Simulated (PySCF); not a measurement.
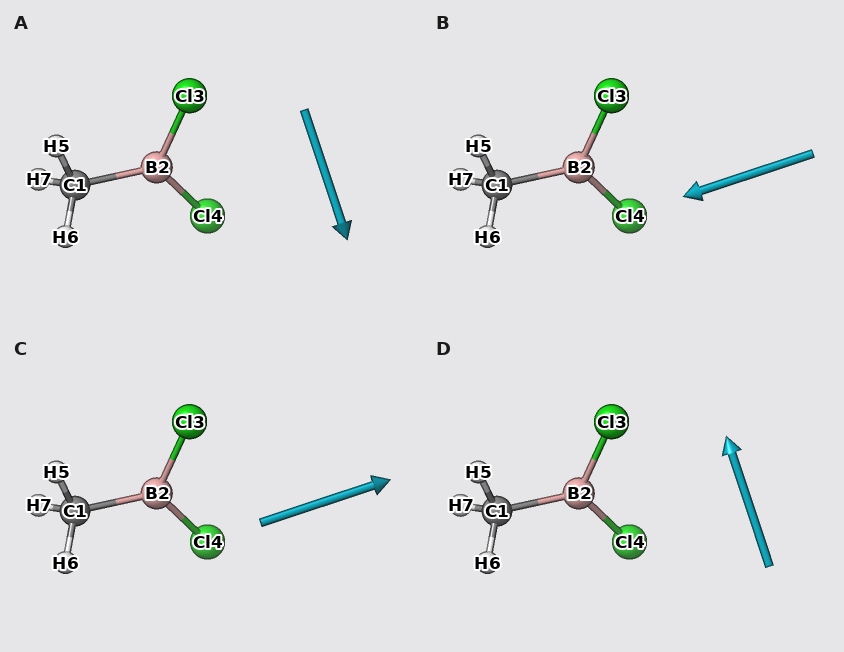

The same molecule four times, each with an arrow. Geometry: a frame of a GFN2-xTB molecular-dynamics simulation, not a minimum. Properties computed with PBE0/pcSseg-1, gas phase (PySCF 2.14.0).

> Which arrow points along the dipole moment, from the negative to the positive end?

B. The dipole moment is 0.96 D; it points from the side of Cl3 to the side of H6, H7 (the outermost atoms at the two ends).

Time and hardware: the PBE0/pcSseg-1 NMR shielding run behind this (7 atoms in its input) took 11 s of wall time on one thread (processor not recorded).
